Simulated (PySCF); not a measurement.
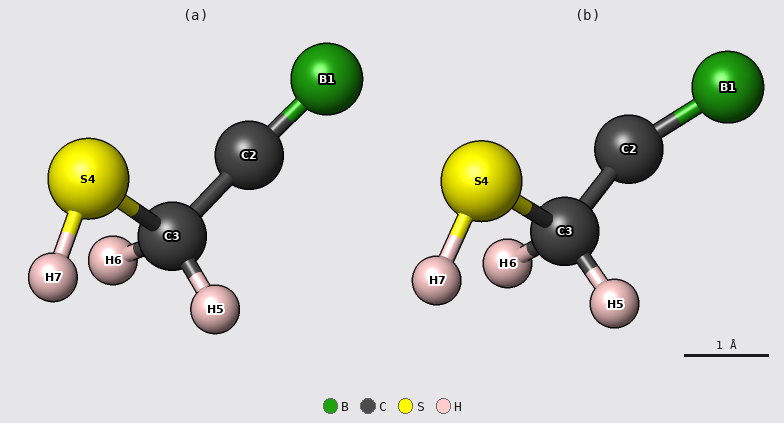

The structure of C2H3BS before (left) and after (right) a relaxation, at one scale.

A ball-and-stick model, seen from a free direction.

The calculation used PySCF, RKS PBE0-D4/def2-TZVP, density fitting. 

What changed between the two?

Answer. The largest move after the best rigid fit is that of C2, 0.18 Å. Largest moves by element: C 0.18 Å, B 0.15 Å, H 0.13 Å, S 0.07 Å. Near-neighbour distances that change, for instance: B1–C2 1.306 → 1.404 Å, C3–S4 1.862 → 1.824 Å, C2–C3 1.448 → 1.427 Å, C3–H6 1.092 → 1.106 Å. Bond angles that change, for instance: B1–C2–C3 159.1° → 144.8°, H5–C3–H6 110.5° → 105.0°, C2–C3–H6 109.2° → 103.8°. Groups turn about C2–C3 by about 30°. Over 11 geometry steps the energy falls by 28.1 kJ/mol. The run took 110 s on 2 threads of AMD EPYC 9B14 (shared host).
